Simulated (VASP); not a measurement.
## Single-point calculation of GaAs

GaAs (P6₃mc, 4 atoms in the cell), computed with DFT, PBE, plane waves, PAW (VASP 6.6.1).

The structure was built on a prototype by a generator. The geometry comes from this level: r2SCAN (a point of a series of strains).

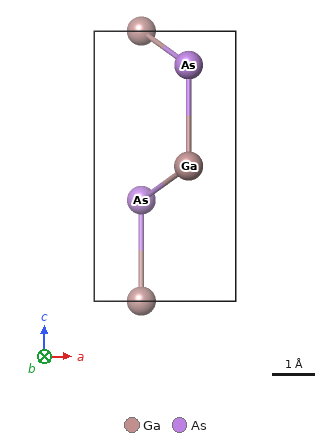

Figure 1. The structure as given in the input (ball-and-stick view of the cell of the calculation, along the b axis). Near neighbours in the crystal (not all of them lie inside the picture): Ga has 4 As at 2.45 to 2.46 Å; As has 4 Ga at 2.45 to 2.46 Å.

INCAR
```
ENCUT = 520.000000
SIGMA = 0.020000
EDIFF = 1.00e-07
GGA = PE
PREC = Accurate
IBRION = -1
ISIF = 2
ISMEAR = -1
NBANDS = 26
NELM = 120
NSW = 0
LASPH = .TRUE.
LCHARG = .FALSE.
LWAVE = .FALSE.
LREAL = .FALSE.
```

KPOINTS
```
KPOINTS created by Atomic Simulation Environment
0
Gamma
12 12 4
0 0 0
```

KPOINTS_OPT
```
special points
6
Reciprocal
0.0000000000 0.0000000000 0.0000000000 1
0.5000000000 0.0000000000 0.0000000000 1
0.3333333333 0.3333333333 0.0000000000 1
0.0000000000 0.0000000000 0.5000000000 1
0.5000000000 0.0000000000 0.5000000000 1
0.3333333333 0.3333333333 0.5000000000 1
```

POSCAR
```
Ga As
 1.0000000000000000
     3.9943924250819935    0.0000000000284759   -0.0000000000000000
    -1.9971962125656579    3.4592453127908986   -0.0000000000000000
     0.0000000000000000   -0.0000000000000000    6.5845663788704334
 Ga  As
   2   2
Cartesian
 -0.0000000000164405  2.3061635418700908  0.0038772595766891
  1.9971962125327765  1.1530817709492833  3.2961604490119050
 -0.0000000000164405  2.3061635418700908  2.4653351324997232
  1.9971962125327765  1.1530817709492833  5.7576183219349391
```

Machine: 1 CPU thread, shared host.

Launch command:
```bash
mpirun -np 1 vasp_std
```

OSZICAR
```
N       E                     dE             d eps       ncg     rms          rms(c)
DAV:   1     0.242139755643E+03    0.24214E+03   -0.17008E+04  3030   0.196E+03
DAV:   2     0.122703708572E+02   -0.22987E+03   -0.22062E+03  3228   0.432E+02
DAV:   3    -0.159207373111E+02   -0.28191E+02   -0.27809E+02  3716   0.122E+02
DAV:   4    -0.167757891609E+02   -0.85505E+00   -0.85233E+00  3422   0.219E+01
DAV:   5    -0.167936110684E+02   -0.17822E-01   -0.17805E-01  3764   0.304E+00    0.408E+00
DAV:   6    -0.165049306062E+02    0.28868E+00   -0.48156E-01  4156   0.975E+00    0.235E+00
DAV:   7    -0.164670646837E+02    0.37866E-01   -0.23879E-01  3540   0.264E+00    0.780E-01
DAV:   8    -0.164687162047E+02   -0.16515E-02   -0.39388E-02  3506   0.242E+00    0.163E-01
DAV:   9    -0.164691376109E+02   -0.42141E-03   -0.54563E-03  3576   0.120E+00    0.667E-02
DAV:  10    -0.164692269100E+02   -0.89299E-04   -0.67229E-04  3458   0.231E-01    0.340E-02
DAV:  11    -0.164693872944E+02   -0.16038E-03   -0.29122E-04  3620   0.938E-02    0.936E-03
DAV:  12    -0.164693875152E+02   -0.22077E-06   -0.13169E-05  3536   0.293E-02    0.718E-03
DAV:  13    -0.164693880589E+02   -0.54376E-06   -0.34092E-06  3258   0.776E-03    0.265E-03
DAV:  14    -0.164693882150E+02   -0.15611E-06   -0.32139E-07  3004   0.377E-03    0.135E-03
DAV:  15    -0.164693883305E+02   -0.11549E-06   -0.59943E-08  2130   0.181E-03    0.517E-04
DAV:  16    -0.164693883567E+02   -0.26186E-07   -0.27410E-08  1650   0.252E-03
   1 F= -.16469388E+02 E0= -.16469388E+02  d E =-.198352E-07
       N       E                     dE             ncg
DAV:   1     0.440751680744E+04   -0.51580E+04      312
DAV:   2     0.300902945608E+04   -0.13985E+04      336
DAV:   3     0.283224664330E+04   -0.17678E+03      390
DAV:   4     0.282630710934E+04   -0.59395E+01      362
DAV:   5     0.282618349468E+04   -0.12361E+00      382
DAV:   6     0.282617902410E+04   -0.44706E-02      444
DAV:   7     0.282617893191E+04   -0.92187E-04      402
DAV:   8     0.282617893125E+04   -0.66269E-06      410
DAV:   9     0.282617893124E+04   -0.11901E-07      266
```

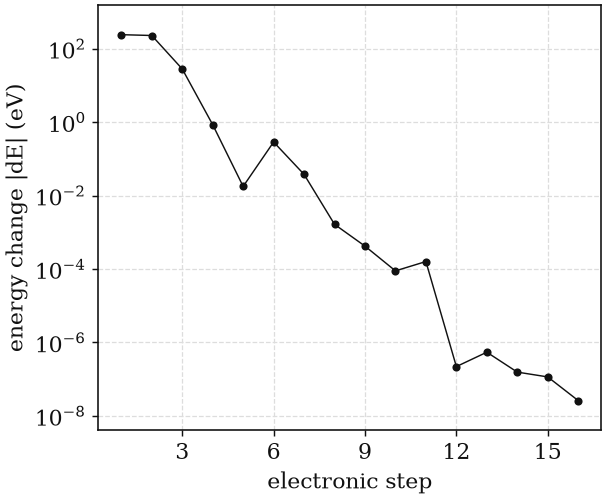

Figure 2. Convergence of the self-consistent field: energy change |dE| against the electronic step. It takes 16 electronic steps. The density is held fixed in the first few steps, and dE rises again when its update begins.

Parts of OUTCAR
```
k-points           NKPTS =     57   k-points in BZ     NKDIM =     57   number of bands    NBANDS=     26

   NELECT =      36.0000    total number of electrons

   dimension x,y,z NGX =    30 NGY =   30 NGZ =   50
   dimension x,y,z NGXF=    60 NGYF=   60 NGZF=  100

  energy-cutoff  :      520.00
  volume of cell :       90.98
      direct lattice vectors                 reciprocal lattice vectors
     3.994392425  0.000000000  0.000000000     0.250350965  0.144540197  0.000000000
    -1.997196213  3.459245313  0.000000000    -0.000000000  0.289080395  0.000000000
     0.000000000  0.000000000  6.584566379     0.000000000  0.000000000  0.151870289

 k-points in reciprocal lattice and weights: KPOINTS created by Atomic Simulation Env
   0.00000000  0.00000000  0.00000000       0.002
   0.08333333  0.00000000  0.00000000       0.010
   0.16666667  0.00000000  0.00000000       0.010
   0.25000000 -0.00000000  0.00000000       0.010
   0.33333333  0.00000000  0.00000000       0.010
   0.41666667  0.00000000  0.00000000       0.010
   0.50000000 -0.00000000  0.00000000       0.005
   0.08333333  0.08333333  0.00000000       0.010
   0.16666667  0.08333333  0.00000000       0.021
   0.25000000  0.08333333  0.00000000       0.021
   0.33333333  0.08333333  0.00000000       0.021
   0.41666667  0.08333333  0.00000000       0.021
   0.16666667  0.16666667  0.00000000       0.010
   0.25000000  0.16666667  0.00000000       0.021
   0.33333333  0.16666667  0.00000000       0.021
   0.41666667  0.16666667  0.00000000       0.010
   0.25000000  0.25000000  0.00000000       0.010
   0.33333333  0.25000000  0.00000000       0.021
   0.33333333  0.33333333  0.00000000       0.003
   0.00000000  0.00000000  0.25000000       0.003
   0.08333333  0.00000000  0.25000000       0.021
   0.16666667  0.00000000  0.25000000       0.021
   0.25000000 -0.00000000  0.25000000       0.021
   0.33333333  0.00000000  0.25000000       0.021
   0.41666667  0.00000000  0.25000000       0.021
   0.50000000 -0.00000000  0.25000000       0.010
   0.08333333  0.08333333  0.25000000       0.021
   0.16666667  0.08333333  0.25000000       0.042
   0.25000000  0.08333333  0.25000000       0.042
   0.33333333  0.08333333  0.25000000       0.042
   0.41666667  0.08333333  0.25000000       0.042
   0.16666667  0.16666667  0.25000000       0.021
   0.25000000  0.16666667  0.25000000       0.042
   0.33333333  0.16666667  0.25000000       0.042
   0.41666667  0.16666667  0.25000000       0.021
   0.25000000  0.25000000  0.25000000       0.021
   0.33333333  0.25000000  0.25000000       0.042
   0.33333333  0.33333333  0.25000000       0.007
   0.00000000  0.00000000  0.50000000       0.002
   0.08333333  0.00000000  0.50000000       0.010
   0.16666667  0.00000000  0.50000000       0.010
   0.25000000 -0.00000000  0.50000000       0.010
   0.33333333  0.00000000  0.50000000       0.010
   0.41666667  0.00000000  0.50000000       0.010
   0.50000000 -0.00000000  0.50000000       0.005
   0.08333333  0.08333333  0.50000000       0.010
   0.16666667  0.08333333  0.50000000       0.021
   0.25000000  0.08333333  0.50000000       0.021
   0.33333333  0.08333333  0.50000000       0.021
   0.41666667  0.08333333  0.50000000       0.021
   0.16666667  0.16666667  0.50000000       0.010
   0.25000000  0.16666667  0.50000000       0.021
   0.33333333  0.16666667  0.50000000       0.021
   0.41666667  0.16666667  0.50000000       0.010
   0.25000000  0.25000000  0.50000000       0.010
   0.33333333  0.25000000  0.50000000       0.021
   0.33333333  0.33333333  0.50000000       0.003

 E-fermi :   4.2079

 k-point     1 :       0.0000    0.0000    0.0000
  band No.  band energies     occupation
      1     -11.0103      2.00000
      2     -10.9335      2.00000
      3     -10.9303      2.00000
      4     -10.9303      2.00000
      5     -10.9180      2.00000
      6     -10.9180      2.00000
      7     -10.8623      2.00000
      8     -10.8623      2.00000
      9     -10.8500      2.00000
     10     -10.8500      2.00000
     11      -8.8183      2.00000
     12      -7.0871      2.00000
     13      -2.7492      2.00000
     14       2.7156      2.00000
     15       2.7156      2.00000
     16       3.7764      2.00000
     17       3.9655      1.99999
     18       3.9655      1.99999
     19       4.4359      0.00002
     20       4.6693      0.00000
     21       7.4412      0.00000
     22       7.4412      0.00000
     23       7.8165      0.00000
     24       9.3458      0.00000
     25       9.3458      0.00000
     26      11.2312      0.00000

 k-point     2 :       0.0833    0.0000    0.0000
  band No.  band energies     occupation
      1     -11.0124      2.00000
      2     -10.9368      2.00000
      3     -10.9316      2.00000
      4     -10.9287      2.00000
      5     -10.9160      2.00000
      6     -10.9160      2.00000
      7     -10.8631      2.00000
      8     -10.8623      2.00000
      9     -10.8511      2.00000
     10     -10.8496      2.00000
     11      -8.7457      2.00000
     12      -7.0310      2.00000
     13      -2.7136      2.00000
     14       2.0241      2.00000
     15       2.5672      2.00000
     16       2.9241      2.00000
     17       3.6899      2.00000
     18       3.8665      2.00000
     19       5.2313      0.00000
     20       5.3367      0.00000
     21       7.3265      0.00000
     22       7.6133      0.00000
     23       8.0020      0.00000
     24       9.2897      0.00000
     25       9.6275      0.00000
     26      11.2581      0.00000

 k-point     3 :       0.1667    0.0000    0.0000
  band No.  band energies     occupation
      1     -11.0183      2.00000
      2     -10.9530      2.00000
      3     -10.9276      2.00000
      4     -10.9246      2.00000
      5     -10.9106      2.00000
      6     -10.9105      2.00000
      7     -10.8651      2.00000
      8     -10.8618      2.00000
      9     -10.8540      2.00000
     10     -10.8485      2.00000
     11      -8.5332      2.00000
     12      -6.8715      2.00000
     13      -2.6315      2.00000
     14       0.9400      2.00000
     15       1.6576      2.00000
     16       2.2227      2.00000
     17       3.3919      2.00000
     18       3.6056      2.00000
     19       5.7453      0.00000
     20       6.0386      0.00000
     21       7.6022      0.00000
     22       8.0193      0.00000
     23       8.1977      0.00000
     24       9.6352      0.00000
     25      10.3749      0.00000
     26      10.4227      0.00000

 k-point     4 :       0.2500   -0.0000    0.0000
  band No.  band energies     occupation
      1     -11.0261      2.00000
      2     -10.9739      2.00000
      3     -10.9225      2.00000
      4     -10.9197      2.00000
      5     -10.9034      2.00000
      6     -10.9030      2.00000
      7     -10.8680      2.00000
      8     -10.8601      2.00000
      9     -10.8577      2.00000
     10     -10.8470      2.00000
     11      -8.1979      2.00000
     12      -6.6415      2.00000
     13      -2.5911      2.00000
     14       0.0560      2.00000
     15       0.4578      2.00000
     16       1.8413      2.00000
     17       2.9079      2.00000
     18       3.2842      2.00000
     19       5.6871      0.00000
     20       6.2957      0.00000
     21       8.0501      0.00000
     22       8.3788      0.00000
     23       8.4033      0.00000
     24      10.1923      0.00000
     25      10.7735      0.00000
     26      11.4625      0.00000

 k-point     5 :       0.3333    0.0000    0.0000
  band No.  band energies     occupation
      1     -11.0334      2.00000
      2     -10.9937      2.00000
      3     -10.9178      2.00000
      4     -10.9158      2.00000
      5     -10.8967      2.00000
      6     -10.8954      2.00000
      7     -10.8709      2.00000
      8     -10.8609      2.00000
      9     -10.8572      2.00000
     10     -10.8452      2.00000
     11      -7.7745      2.00000
     12      -6.4158      2.00000
     13      -2.7103      2.00000
     14      -0.6945      2.00000
     15      -0.2671      2.00000
     16       1.5225      2.00000
     17       2.3237      2.00000
     18       3.0000      2.00000
     19       5.4910      0.00000
     20       6.3394      0.00000
     21       7.9338      0.00000
     22       8.5159      0.00000
     23       8.6960      0.00000
     24      10.9718      0.00000
     25      11.2995      0.00000
     26      11.8472      0.00000

 [... the levels of 51 k-points are left out ...]

 k-point    57 :       0.3333    0.3333    0.5000
  band No.  band energies     occupation
      1     -11.0238      2.00000
      2     -11.0238      2.00000
      3     -10.9035      2.00000
      4     -10.9035      2.00000
      5     -10.9014      2.00000
      6     -10.9014      2.00000
      7     -10.8592      2.00000
      8     -10.8592      2.00000
      9     -10.8584      2.00000
     10     -10.8584      2.00000
     11      -6.4897      2.00000
     12      -6.4897      2.00000
     13      -2.7661      2.00000
     14      -2.7661      2.00000
     15       0.1192      2.00000
     16       0.1192      2.00000
     17       2.2143      2.00000
     18       2.2143      2.00000
     19       6.0079      0.00000
     20       6.0079      0.00000
     21       8.6951      0.00000
     22       8.6951      0.00000
     23      10.1597      0.00000
     24      10.1597      0.00000
     25      11.5037      0.00000
     26      11.5037      0.00000

  Total        1.6556545      1.6556545      1.6867603      0.0000000     -0.0000000      0.0000000
  in kB       29.1555357     29.1555357     29.7032993      0.0000000     -0.0000000      0.0000000
  external PRESSURE =      29.3381235 kB  Pullay stress =       0.0000000 kB

 POSITION                                       TOTAL-FORCE (eV/Angst)
 -----------------------------------------------------------------------------------
     -0.00000      2.30616      0.00388         0.000000     -0.000000     -0.001276
      1.99720      1.15308      3.29616        -0.000000      0.000000     -0.001276
     -0.00000      2.30616      2.46534        -0.000000      0.000000      0.001276
      1.99720      1.15308      5.75762        -0.000000      0.000000      0.001276
 -----------------------------------------------------------------------------------
    total drift:                               -0.000000     -0.000000      0.000962

  FREE ENERGIE OF THE ION-ELECTRON SYSTEM (eV)
  ---------------------------------------------------
  free  energy   TOTEN  =       -16.4693883567 eV

  energy  without entropy=      -16.4693883369  energy(sigma->0) =      -16.46938835
```

Key numbers

| quantity | value |
| --- | --- |
| outcome | converged |
| space group (tolerance 0.01 Å) | P6₃mc (186) |
| electrons treated | 36 |
| free energy | −16.4694 eV |
| Fermi energy | 4.208 eV |
| band gap | 0.47 eV |
| pressure | 2.93 GPa |
| largest force (length of the vector) | 0.001 eV/Å |
| wall time | 2.6 min |
| peak memory | 0.32 GiB |

Hardware: one MPI rank of Intel Xeon Platinum 8488C. The machine was shared with other jobs.
